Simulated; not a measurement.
## Si_i (6-fold void) in SiC (F-43m), charge +2

One charge state (+2) of a self-interstitial in SiC (F-43m), run in a cell of 54 host atoms with 1 Si put in.

Main program and level: unnamed code; plane-wave PAW DFT, r2SCAN; relaxation and single points of a defect supercell at fixed charge in a uniform background.

### 1. Set-up

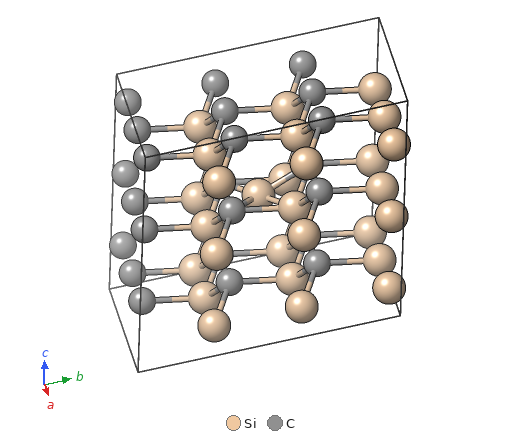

Start, viewed slightly off an axis; silicon light orange, carbon grey. Bonds to atoms that aren't drawn are left out.

The cell holds 55 atoms: 28 Si and 27 C. Its edges and angles: a = 9.242 Å, b = 9.242 Å, c = 9.242 Å, α = 60.0°, β = 60.0°, γ = 60.0°. It derives from SiC (space group F-43m). Nearest the centre at fractional (0.208, 0.208, 0.708): Si55 at 0.00 Å, C6 at 1.81 Å, Si23 at 1.81 Å, Si11 at 1.81 Å, C24 at 1.81 Å, C12 at 1.81 Å, Si29 at 1.81 Å, C10 at 2.83 Å. The cell carries charge +2.

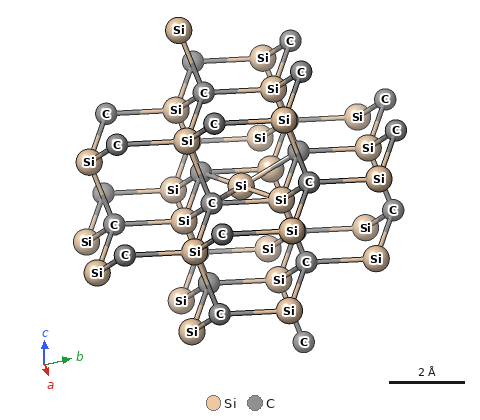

The atoms within 5 Å of the centre.

Coordinates:

```xyz
55
Lattice="0.0000 6.5348 6.5348 6.5348 0.0000 6.5348 6.5348 6.5348 0.0000" Properties=species:S:1:pos:R:3 pbc="T T T"
Si    0.0000    0.0000    0.0000
C     1.0891    1.0891    1.0891
Si    2.1783    2.1783    0.0000
C     3.2674    3.2674    1.0891
Si    4.3566    4.3566    0.0000
C     5.4457    5.4457    1.0891
Si    2.1783    0.0000    2.1783
C     3.2674    1.0891    3.2674
Si    4.3566    2.1783    2.1783
C     5.4457    3.2674    3.2674
Si    6.5348    4.3566    2.1783
C     7.6240    5.4457    3.2674
Si    4.3566    0.0000    4.3566
C     5.4457    1.0891    5.4457
Si    6.5348    2.1783    4.3566
C     7.6240    3.2674    5.4457
Si    8.7131    4.3566    4.3566
C     9.8023    5.4457    5.4457
Si    0.0000    2.1783    2.1783
C     1.0891    3.2674    3.2674
Si    2.1783    4.3566    2.1783
C     3.2674    5.4457    3.2674
Si    4.3566    6.5348    2.1783
C     5.4457    7.6240    3.2674
Si    2.1783    2.1783    4.3566
C     3.2674    3.2674    5.4457
Si    4.3566    4.3566    4.3566
C     5.4457    5.4457    5.4457
Si    6.5348    6.5348    4.3566
C     7.6240    7.6240    5.4457
Si    4.3566    2.1783    6.5348
C     5.4457    3.2674    7.6240
Si    6.5348    4.3566    6.5348
C     7.6240    5.4457    7.6240
Si    8.7131    6.5348    6.5348
C     9.8023    7.6240    7.6240
Si    0.0000    4.3566    4.3566
C     1.0891    5.4457    5.4457
Si    2.1783    6.5348    4.3566
C     3.2674    7.6240    5.4457
Si    4.3566    8.7131    4.3566
C     5.4457    9.8023    5.4457
Si    2.1783    4.3566    6.5348
C     3.2674    5.4457    7.6240
Si    4.3566    6.5348    6.5348
C     5.4457    7.6240    7.6240
Si    6.5348    8.7131    6.5348
C     7.6240    9.8023    7.6240
Si    4.3566    4.3566    8.7131
C     5.4457    5.4457    9.8023
Si    6.5348    6.5348    8.7131
C     7.6240    7.6240    9.8023
Si    8.7131    8.7131    8.7131
C     9.8023    9.8023    9.8023
Si    5.9903    5.9903    2.7228
```

The host's dielectric constants go in as inputs: 7.01 for the electrons alone, 10.34 with the ions, computed on the host (DFPT, PBEsol, on the LDA cell), and a cell off the functional's own equilibrium shifts the ionic part.

The cell's shortest repeat is 9.2 Å.

The total moment is held at 2 μB.

### 2. Relaxing the atoms, r2SCAN

Random displacements of about 0.05 Å break the site symmetry at the start, so that the relaxation can reach a distorted minimum if there is one. Forces are taken on a 2×2×2 shifted mesh. The cell holds 2 electrons fewer than the neutral one, with a uniform background that keeps it neutral on the whole. The moment is locked at 2 μB to get this spin state; other moments, where tried, are runs of their own.

File qp2_M2.relax/input.yaml:

```yaml
crystal:
  lattice:
    - [0.0, 2.17828075, 2.17828075]
    - [2.17828075, 0.0, 2.17828075]
    - [2.17828075, 2.17828075, 0.0]
  atoms:
    - { symbol: Si, position: [0.0, 0.0, 0.0] }
    - { symbol: C, position: [0.25, 0.25, 0.25] }
  supercell: [3, 3, 3]
  defects:
    - { interstitial: { symbol: Si, position: [0.208333, 0.208333, 0.708333] } }
total_charge: 2
basis:
  ecutwfc: 500
  xc_grid: 2
hamiltonian:
  xc: r2scan
kpoints:
  mp_grid: { grid: [2, 2, 2], shift: [0.5, 0.5, 0.5] }
magnetization:
  spin_polarized: true
  initial_magnetization: 2
  spin_locking: { lock_magnetization: hard }
scf:
  occupations: { method: fixed }
  max_iter: 80
output:
  forces: true
  charged_corrections: { epsilon: 7.01, static_epsilon: 10.34 }
relax:
  f_tol: 0.02
  max_steps: 80
  random_displacement: { amplitude: 0.05, seed: 3419 }
checkpoint:
  write: "../qp2_M2.relax.run"
  compress: false
  write_wavefunctions: true
  write_every: 100000
```

The run is started by

```sh
dft run input.yaml --threads 4 --pin off --max-ram 7536MiB --backend cpu --events-out ev --progress --plain --runs-dir out
```

Numbers of over 12 decimals in the logs are rounded to 6 here.

What it wrote:

```text
[... repeated set-up lines and file paths are left out, and long positions are rounded to six places ...]
Warning: This run holds its total moment fixed (magnetization.spin_locking.lock_magnetization: hard) and mixes its density by anderson or broyden (scf.mixing.algorithm, typed or taken by auto). [...]
Engine: dft, aarch64-unknown-linux-gnu
Pseudopotentials: kind: paw
Pseudopotential: Si, paw, valence charge 4, recommended cutoff 500 eV (meta_gga), Si.paw
Pseudopotential: C, paw, valence charge 4, recommended cutoff 500 eV (meta_gga), C.paw
Functional definition: r2SCAN
  parameter k0 = 0.174
  parameter k1 = 0.065
  parameter a1 = 4.9479
  exchange = r2scan_x(k0 = k0, k1 = k1, a1 = a1)
  correlation = r2scan_c
Crystal: 55 atoms, lattice volume = 558.130 Å³
Basis set: ecut = 500 eV, 14163 PW (Γ), exchange–correlation on 144×144×144 points (8 copies of the dense FFT grid, shifted against one another)
Bands: 165, of which v1, the nominal top of the filled ones, is band 109 counted from 1 (108 counted from 0)
Symmetry: 1 space group operations
k-points: 4 of 8 (time reversal used)
Non-local potential: Si, projectors of the file, l = 0: 2, l = 1: 2, l = 2: 2
Non-local potential: C, projectors of the file, l = 0: 2, l = 1: 2, l = 2: 1
PAW form: soft (Blöchl's): semilocal exchange-correlation on the pseudo side does not see the compensation charge
PAW frozen core: Si, regenerated for the run's functional (the file was generated under x = pbe(κ = 0.804, μ = 0.219515), c = pbe(β = 0.066725))
PAW frozen core: C, regenerated for the run's functional (the file was generated under x = pbe(κ = 0.804, μ = 0.219515), c = pbe(β = 0.066725))
PAW one-centre angular grid: Si, 302 points (default); XC on 160 Gauss nodes
PAW one-centre angular grid: C, 302 points (default); XC on 239 of its mesh's 2573 points in the sphere
Initial density: superposition of atomic densities (chi_scale 0.1, normalization cell)
Starting moments: Σ|m| = 2 μB on 55 of 55 sites
Initial wavefunctions: pseudopotential atomic-orbital guess
Functional: x = r2scan, c = r2scan; τ floored in thin density (d = 2e-4 eV/Å³)
SCF iter   1: F=—  HF=-24743.705714 eV  |F-HF|=—  |Δ(HF+E_count)|=         —  Δρ=7.49e-2 (↑7.49e-2 ↓7.45e-2)  dr2=1.54e2  dr2_τ=4.06e0  dr2_m=2.49e-1  M=2.000 μB ∫|m|=2.001 μB  β_m=1.20  ethr=3.10e-3  ⟨swp⟩=5.0  Hψ=4604  notcnv=0  defer=424
preconditioner: auto → Resta (q_TF=auto, 2.333 Å⁻¹)  ε∞=3.9  [insulator: Δε(μ)=0.033 eV  Ē_g=13.688 eV  n_scr=112 (ndim 8)  ℏωp=23.2 eV  f_vac=0.000  ε∞_Penn≈3.9]
spin=Collinear: Resta preconditioning applied to the charge; magnetization (m = ρ↑ − ρ↓) channel mixes plain (no charge-response kernel on spin).
SCF iter   2: F=—  HF=-24715.205420 eV  |F-HF|=—  |Δ(HF+E_count)|=    2.85e1  Δρ=4.35e-2 (↑4.35e-2 ↓4.35e-2)  dr2=5.19e1  dr2_τ=3.40e-1  dr2_m=7.32e-3  M=2.000 μB ∫|m|=2.100 μB  β_m=1.20  ethr=3.10e-3  ⟨swp⟩=3.0  Hψ=2329  notcnv=0  defer=426  κ⁻¹=1.0e0(r=1)
SCF iter   3: F=—  HF=-24704.824051 eV  |F-HF|=—  |Δ(HF+E_count)|=    1.04e1  Δρ=1.63e-2 (↑1.60e-2 ↓1.63e-2)  dr2=4.34e0  dr2_τ=1.90e-2  dr2_m=2.05e-2  M=2.000 μB ∫|m|=2.154 μB  β_m=1.20  ethr=3.10e-3  ⟨swp⟩=3.0  Hψ=2098  notcnv=0  defer=428  κ⁻¹=7.7e-2(r=2)
SCF iter   4: F=—  HF=-24705.319710 eV  |F-HF|=—  |Δ(HF+E_count)|=   4.96e-1  Δρ=1.08e-2 (↑1.08e-2 ↓1.06e-2)  dr2=1.49e0  dr2_τ=8.71e-3  dr2_m=1.23e-2  M=2.000 μB ∫|m|=2.096 μB  β_m=1.20  ethr=1.99e-3  ⟨swp⟩=3.5  Hψ=2050  notcnv=0  defer=428  κ⁻¹=4.4e-3(r=3)
SCF iter   5: F=—  HF=-24705.502197 eV  |F-HF|=—  |Δ(HF+E_count)|=   1.82e-1  Δρ=3.83e-3 (↑3.07e-3 ↓3.83e-3)  dr2=1.83e-1  dr2_τ=1.64e-3  dr2_m=7.22e-3  M=2.000 μB ∫|m|=2.067 μB  β_m=1.20  ethr=6.85e-4  ⟨swp⟩=4.0  Hψ=1859  notcnv=0  defer=433  κ⁻¹=1.1e-3(r=4)
SCF iter   6: F=—  HF=-24705.552210 eV  |F-HF|=—  |Δ(HF+E_count)|=   5.00e-2  Δρ=1.28e-3 (↑1.28e-3 ↓1.16e-3)  dr2=2.45e-2  dr2_τ=3.36e-4  dr2_m=3.48e-3  M=2.000 μB ∫|m|=2.073 μB  β_m=1.20  ethr=8.40e-5  ⟨swp⟩=3.1  Hψ=1944  notcnv=0  defer=432  κ⁻¹=2.6e-4(r=5)
SCF iter   7: F=—  HF=-24705.563941 eV  |F-HF|=—  |Δ(HF+E_count)|=   1.17e-2  Δρ=1.04e-3 (↑1.04e-3 ↓7.12e-4)  dr2=1.48e-2  dr2_τ=1.37e-4  dr2_m=1.69e-3  M=2.000 μB ∫|m|=2.074 μB  β_m=1.20  ethr=1.12e-5  ⟨swp⟩=3.0  Hψ=2002  notcnv=0  defer=432  κ⁻¹=4.4e-5(r=6)
SCF iter   8: F=—  HF=-24705.567622 eV  |F-HF|=—  |Δ(HF+E_count)|=   3.68e-3  Δρ=4.06e-4 (↑4.06e-4 ↓3.71e-4)  dr2=2.51e-3  dr2_τ=2.02e-5  dr2_m=6.55e-5  M=2.000 μB ∫|m|=2.075 μB  β_m=1.20  ethr=6.79e-6  ⟨swp⟩=3.4  Hψ=2159  notcnv=0  defer=432  κ⁻¹=1.2e-5(r=7)
SCF iter   9: F=—  HF=-24705.567713 eV  |F-HF|=—  |Δ(HF+E_count)|=   9.17e-5  Δρ=2.10e-4 (↑1.91e-4 ↓2.10e-4)  dr2=5.26e-4  dr2_τ=5.10e-6  dr2_m=2.48e-5  M=2.000 μB ∫|m|=2.075 μB  β_m=1.20  ethr=1.15e-6  ⟨swp⟩=2.1  Hψ=2109  notcnv=0  defer=432  κ⁻¹=3.1e-6(r=8)
SCF iter  10: F=—  HF=-24705.567918 eV  |F-HF|=—  |Δ(HF+E_count)|=   2.05e-4  Δρ=1.17e-4 (↑1.17e-4 ↓1.15e-4)  dr2=1.75e-4  dr2_τ=1.25e-6  dr2_m=4.82e-6  M=2.000 μB ∫|m|=2.075 μB  β_m=1.20  ethr=2.41e-7  ⟨swp⟩=2.0  Hψ=1800  notcnv=0  defer=432  κ⁻¹=1.7e-6(r=8)
SCF iter  11: F=—  HF=-24705.567988 eV  |F-HF|=—  |Δ(HF+E_count)|=   6.95e-5  Δρ=4.54e-5 (↑4.54e-5 ↓4.14e-5)  dr2=2.82e-5  dr2_τ=2.19e-7  dr2_m=1.47e-6  M=2.000 μB ∫|m|=2.075 μB  β_m=1.20  ethr=8.02e-8  ⟨swp⟩=2.1  Hψ=1689  notcnv=0  defer=432  κ⁻¹=8.5e-6(r=8)
SCF iter  12: F=—  HF=-24705.568002 eV  |F-HF|=—  |Δ(HF+E_count)|=   1.43e-5  Δρ=1.37e-5 (↑1.37e-5 ↓1.33e-5)  dr2=3.40e-6  dr2_τ=1.77e-8  dr2_m=1.25e-7  M=2.000 μB ∫|m|=2.075 μB  β_m=1.20  ethr=4.59e-9  ⟨swp⟩=4.0  Hψ=3852  notcnv=0  κ⁻¹=3.2e-6(r=8)
SCF iter  13: F=-24705.568002 eV  HF=-24705.568002 eV  |F-HF|=4.52e-7  |Δ(HF+E_count)|=   1.98e-7  Δρ=6.45e-6 (↑6.35e-6 ↓6.45e-6)  dr2=7.68e-7  dr2_τ=3.67e-9  dr2_m=1.24e-8  M=2.000 μB ∫|m|=2.075 μB  ethr=1.56e-9  ⟨swp⟩=3.5  Hψ=3093  notcnv=0
SCF 1 converged in 13 iterations: F = -24705.568002 eV  dr2 = 7.68e-7
  greatest PAW one-centre occupation: 0.804 electrons in one spin orbital (limit 2), on the Si atom at site 54 (counted from 0), in its partial waves of l = 0
relax step   1: F+E_penalty+E_count = -24705.56800202 eV  Δ(F+E_penalty+E_count) = +0.000e0 eV  max|allowed force component| = 2.223e1 eV/Å  Δτ_max = 0.0000 Å  (13 SCF iters, dr2 threshold 1.00e-5 eV, accepted)
[... the SCF cycles and remarks between the steps are left out from here to the last step ...]
relax step   2: F+E_penalty+E_count = -24714.46535441 eV  Δ(F+E_penalty+E_count) = -8.897e0 eV  max|allowed force component| = 8.693e0 eV/Å  Δτ_max = 0.1990 Å  (8 SCF iters, dr2 threshold 1.00e-4 eV, accepted)
[...]
SCF iter   5: F=—  HF=-24718.805530 eV  |F-HF|=—  |Δ(HF+E_count)|=   4.38e-5  Δρ=4.93e-5 (↑4.93e-5 ↓4.52e-5)  dr2=3.26e-5  dr2_τ=1.45e-7  dr2_m=6.71e-7  M=2.000 μB ∫|m|=2.040 μB  β_m=1.20  ethr=9.16e-8  ⟨swp⟩=2.0  Hψ=1785  notcnv=0  defer=404  κ⁻¹=1.6e-3(r=4)
SCF iter   6: F=—  HF=-24718.805285 eV  |F-HF|=—  |Δ(HF+E_count)|=   2.45e-4  Δρ=2.06e-5 (↑2.06e-5 ↓1.96e-5)  dr2=5.79e-6  dr2_τ=2.79e-8  dr2_m=2.21e-7  M=2.000 μB ∫|m|=2.040 μB  β_m=1.20  ethr=1.50e-8  ⟨swp⟩=2.0  Hψ=1677  notcnv=0  defer=404  κ⁻¹=4.0e-4(r=5)
SCF iter   7: F=—  HF=-24718.805288 eV  |F-HF|=—  |Δ(HF+E_count)|=   2.97e-6  Δρ=1.28e-5 (↑1.28e-5 ↓1.20e-5)  dr2=2.76e-6  dr2_τ=1.05e-8  dr2_m=2.26e-8  M=2.000 μB ∫|m|=2.040 μB  β_m=1.20  ethr=2.65e-9  ⟨swp⟩=2.0  Hψ=1627  notcnv=0  defer=404  κ⁻¹=7.6e-5(r=6)
SCF iter   8: F=—  HF=-24718.805289 eV  |F-HF|=—  |Δ(HF+E_count)|=   1.18e-6  Δρ=3.69e-6 (↑3.60e-6 ↓3.69e-6)  dr2=2.17e-7  dr2_τ=1.11e-9  dr2_m=3.75e-9  M=2.000 μB ∫|m|=2.040 μB  β_m=1.20  ethr=1.26e-9  ⟨swp⟩=2.0  Hψ=1776  notcnv=0  defer=404  κ⁻¹=6.8e-6(r=7)
SCF iter   9: F=—  HF=-24718.805289 eV  |F-HF|=—  |Δ(HF+E_count)|=   1.28e-7  Δρ=2.07e-6 (↑2.07e-6 ↓2.00e-6)  dr2=6.88e-8  dr2_τ=2.49e-10  dr2_m=4.55e-10  M=2.000 μB ∫|m|=2.040 μB  β_m=1.20  ethr=4.59e-11  ⟨swp⟩=3.5  Hψ=3428  notcnv=0  κ⁻¹=2.6e-6(r=8)
SCF iter  10: F=—  HF=-24718.805289 eV  |F-HF|=—  |Δ(HF+E_count)|=   4.41e-8  Δρ=8.82e-7 (↑8.82e-7 ↓8.80e-7)  dr2=1.10e-8  dr2_τ=6.89e-11  dr2_m=4.47e-10  M=2.000 μB ∫|m|=2.040 μB  β_m=1.20  ethr=3.16e-11  ⟨swp⟩=3.5  Hψ=3100  notcnv=0  κ⁻¹=1.3e-6(r=8)
SCF iter  11: F=-24718.805289 eV  HF=-24718.805289 eV  |F-HF|=4.44e-10  |Δ(HF+E_count)|=   8.74e-9  Δρ=4.08e-7 (↑4.08e-7 ↓3.93e-7)  dr2=2.91e-9  dr2_τ=1.11e-11  dr2_m=7.37e-11  M=2.000 μB ∫|m|=2.040 μB  ethr=5.04e-12  ⟨swp⟩=3.0  Hψ=2892  notcnv=0
SCF 12 converged in 11 iterations: F = -24718.805289 eV  dr2 = 2.91e-9
relax step  12: F+E_penalty+E_count = -24718.80528928 eV  Δ(F+E_penalty+E_count) = -2.718e-3 eV  max|allowed force component| = 1.969e-2 eV/Å  Δτ_max = 0.0089 Å  (11 SCF iters, accepted)
NSCF: frozen V_eff on 4 k-points
the band table was solved once a step of the walk had ended and its energy, with any forces and stress, was formed, with the checks that follow a solve (7664 applications of the Hamiltonian). They found nothing against the state; [...]
iter 1 solved again at ethr=1.34e-12 eV; its pass at ethr=3.10e-3 eV (dr2=2.93e-9 eV) is discarded
SCF iter   1: F=—  HF=-24718.805289 eV  |F-HF|=—  |Δ(HF+E_count)|=         —  Δρ=4.09e-7 (↑4.09e-7 ↓3.93e-7)  dr2=2.91e-9  dr2_τ=1.11e-11  dr2_m=7.35e-11  M=2.000 μB ∫|m|=2.040 μB  β_m=1.20  ethr=1.34e-12  ⟨swp⟩=2.0  Hψ=4435  notcnv=0
SCF iter   2: F=-24718.805289 eV  HF=-24718.805289 eV  |F-HF|=3.17e-10  |Δ(HF+E_count)|=  6.40e-10  Δρ=3.03e-7 (↑3.03e-7 ↓2.91e-7)  dr2=1.84e-9  dr2_τ=5.02e-12  dr2_m=6.70e-12  M=2.000 μB ∫|m|=2.040 μB  ethr=1.34e-12  ⟨swp⟩=2.1  Hψ=2088  notcnv=0
SCF 13 converged in 2 iterations: F = -24718.805289 eV  dr2 = 1.84e-9
NSCF: frozen V_eff on 4 k-points
the band table was solved once a step of the walk had ended and its energy, with any forces and stress, was formed, with the checks that follow a solve (4735 applications of the Hamiltonian). They found nothing against the state; [...]
SCF converged after 2 iterations
Stability not checked: this state was not tested for a lower state beside it, because the mixer in use, unlike msr1, does not test its closes by its own steps (another_mixer; see scf.mixing.algorithm and scf.lower_state_search)
Magnetization: 2.0000 μB (110.0000 up, 108.0000 down)
Absolute magnetization: 2.0435 μB (∫|ρ↑−ρ↓|, with the PAW one-centre terms)
Spin contamination: 0.0049 ħ² per cell (⟨S²⟩ above its minimum at these occupations)
Per-site moments (μB) at R_I (Å): [(0.014391, 0.749867), (0.012405, 0.758706), (0.013600, 0.773819), [... 52 left out ...]
Free energy (F): -24718.805289 eV
Harris-Foulkes:  -24718.805289 eV  (|F-HF|=3.17e-10)
Internal energy: -24718.805289 eV  (E = F + TS)
E sigma→0 (E₀):  -24718.805289 eV
Fermi energy:    12.079722 (↑ 12.483805, ↓ 9.493036) eV
--- Per-component energies (eV) ---
  E_band       = 736.960944
  E_kinetic    = 3707.510720
  E_local      = -2782.544305  (includes V_loc(G=0)·N_el)
  E_nonlocal   = 1377.231140
  E_hartree    = 883.528188
  E_xc         = -2775.353518
  E_vxc        = -3236.729690  (∫ρ·V_xc dr)
  E_paw        = -17265.879261  (= ΣΔE_a)
  E_vpaw       = -247.850153  (= ΣTr[D̂ρ^β])
  E_aug_tail   = 0.000230  (compensation charges beyond the density's cutoff)
  E_vtau       = 152.286682  (kinetic-family band-sum trace: ∫τ·v_τ [+ j·A + Jᵃ·Aᵃ] dr)
  E_ewald      = -7860.489469
  E_core_change = -2.809014  (= ΣΔE_core)
  E_smearing   = -0.000000  (= −TS)
  E_closure    = 0.000000  (closes the sum)
  E_deformation_potential = 37.082889  (in the stress; not in F)
  Σ components = -24718.805289   (vs F -24718.805289, Δ=0.00e0)
--- Forces (eV/Å), atoms counted from 1 ---
  atom   1  Si    -0.00024040     0.00218960     0.00834319
  atom   2  C     -0.01254444    -0.01193065    -0.00977705
  [... 3 atoms left out ...]
  atom   6  C      0.00136950     0.00296182    -0.01176950
  [... 3 atoms left out ...]
  atom  10  C      0.00233223    -0.00951932     0.00271122
  atom  11  Si    -0.01298785    -0.00066666     0.00297406
  atom  12  C     -0.00020300     0.00444633     0.00497568
  [... 9 atoms left out ...]
  atom  22  C     -0.00871728     0.00271723     0.00307294
  atom  23  Si     0.00081357    -0.01010164     0.00294414
  atom  24  C      0.00269164     0.00150694     0.00270500
  [... 2 atoms left out ...]
  atom  27  Si     0.01055029     0.01082485     0.00848689
  [... 1 atom left out ...]
  atom  29  Si    -0.01103860    -0.01058796     0.01835366
  [... 25 atoms left out ...]
  atom  55  Si     0.00347692    -0.00555312     0.00932282
  max |Σ_I F_I| component: 4.60e-3 eV/Å
--- Charged-cell corrections in eV (Makov–Payne, q = +2.000 e, ε = 10.340) ---
  F (periodic)     = -24718.805289  (uncorrected; the corrections below are reported, never added to it)
  E_corr1          = +0.977063  (monopole, q²α_M/2εL)
  F Makov-Payne    = -24717.828227  (F + E_corr1; no measured alignment; for a localised charge, not one spread in a band: unchecked)
  no potential alignment in this run, which stands beside a crystal: run the host's input off dft write-host-input, and read the two finished runs by dft place-levels (neither reads a slab, a wire or a sheet, whose cell leaves a vacuum)
--- Band table (eV; the first three rows and the last of 8) ---
  k-point 0 ↑: bands = ["-7.4841", "-5.9398", "-5.1721", "-4.9943", [... 157 left out ...] "18.3966", "18.5387", "18.5901", "18.7067"]
  k-point 1 ↑: bands = ["-7.4233", "-5.9287", "-5.5516", "-5.2153", [... 157 left out ...] "18.2314", "18.2767", "18.3513", "18.5335"]
  [... further k-points left out ...]
--- Relaxed structure (12 steps of the walk, 10 accepted, 0 SCFs on fresh bases) ---
  F+E_penalty+E_count = -24718.80528928 eV   max|allowed force component| = 1.969e-2 eV/Å
  atoms:
    - { symbol: Si, position: [-0.014127, -0.013865, 0.013540] }
    - { symbol: C, position: [0.084634, 0.085043, 0.076156] }
    [... 3 atoms left out ...]
    - { symbol: C, position: [0.086309, 0.086612, 0.751457] }
    [... 3 atoms left out ...]
    - { symbol: C, position: [0.084727, 0.418740, 0.411031] }
    - { symbol: Si, position: [-0.013881, 0.349069, 0.651033] }
    - { symbol: C, position: [0.083958, 0.412570, 0.749715] }
    [... 9 atoms left out ...]
    - { symbol: C, position: [0.418480, 0.084939, 0.411061] }
    - { symbol: Si, position: [0.348840, -0.013613, 0.651077] }
    - { symbol: C, position: [0.412563, 0.084216, 0.749604] }
    [... 2 atoms left out ...]
    - { symbol: Si, position: [0.333841, 0.334088, 0.330852] }
    [... 1 atom left out ...]
    - { symbol: Si, position: [0.347496, 0.347413, 0.652304] }
    [... 25 atoms left out ...]
    - { symbol: Si, position: [0.168688, 0.168654, 0.832468] }
```

It took 10 min on 4 threads of Arm Neoverse V2, shared host; peak memory 3.3 GiB.

(Part 1 of 2 ends here.)

[Logs are printed without paths, hosts, clocks, repeated set-up lines and the standing remarks that a program may print on its own settings, such as how far it seeks lower states.]

[Hosts, paths, dates, database ids (printed as entryN), source tags and the programs' standing remarks are cut or masked in the printed files.]

[A defect's name tells the site on which it was built; relaxed atoms can leave that site.]

[For some hosts the program warned that the k-mesh of the response run may be too coarse for force constants and the static dielectric constant; such warnings are not shown here.]
